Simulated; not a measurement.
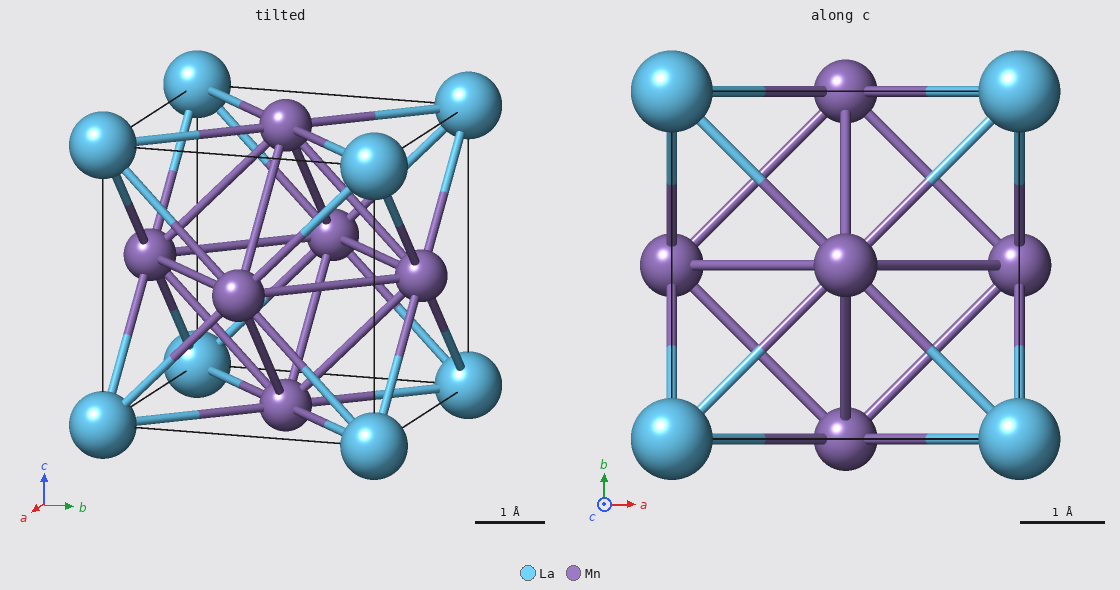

Structure drawing (ball-and-stick), viewed slightly off an axis and along the c axis. The edges of the conventional unit cell are marked.

LaMn3, Cu₃Au (L1₂) type, space group Pm-3m (No. 221), a = 4.165 Å, b = 4.165 Å, c = 4.165 Å, α = 90.00°, β = 90.00°, γ = 90.00°. The model was built from a structure type filled with these elements by a generator (whether the compound takes this form wasn't checked). Earlier steps of the study, as a rule a relaxation of our own, may have changed the cell and positions, so they can lie some per cent off the listed ones. It went into a calculation with the program.

This one geometry was computed with an electronic-structure code (DFT, plane waves, PAW) at five levels of theory: PBE, LDA, PBE with spin-orbit coupling, r2SCAN and PBEsol.

> Which level gives the highest pressure at this volume, and what does that say about its equilibrium volume?

Highest: r2SCAN (3.3 GPa), which points to the largest equilibrium volume. Lowest, with the smallest volume: LDA (-9.1 GPa). Levels within 0.5 GPa of each other can't be told apart.

> How does the band gap change with the level of theory?

All levels give a metal.

> Collect the results in a table.

| level | cutoff (eV) | k-mesh of the run's cell | gap (eV) | pressure (GPa) | absolute moment (μB/atom) |
| --- | --- | --- | --- | --- | --- |
| PBE | 420 | 8×8×8 | metal | 0.0 | 2.55 |
| LDA | 420 | 8×8×8 | metal | -9.1 | 2.47 |
| PBE with spin-orbit coupling | 420 | 8×8×8 | metal | 0.1 | 2.55 |
| r2SCAN | 500 | 8×8×8 | metal | 3.3 | 2.86 |
| PBEsol | 420 | 8×8×8 | metal | -4.6 | 2.55 |

Gaps are taken on the k-mesh, the band path or extra points of each run.

Timing: 5 timed runs behind this (inputs of 4 atoms) took 8.4 s to 2.4 min of wall time each (median 33 s), on 2 threads of Arm Neoverse V1. Of these: PBEsol single point, 8.4 s; LDA single point, 8.5 s; r2SCAN single point, 33 s; PBE single point with spin-orbit coupling, 2.4 min. Launch command: `dft run input.yaml --threads 2 --pin off --max-ram 2662MiB --backend cpu --events-out ev --progress --plain --runs-dir out`. This isn't a like-for-like benchmark. The hosts were shared, and the program was a development build.
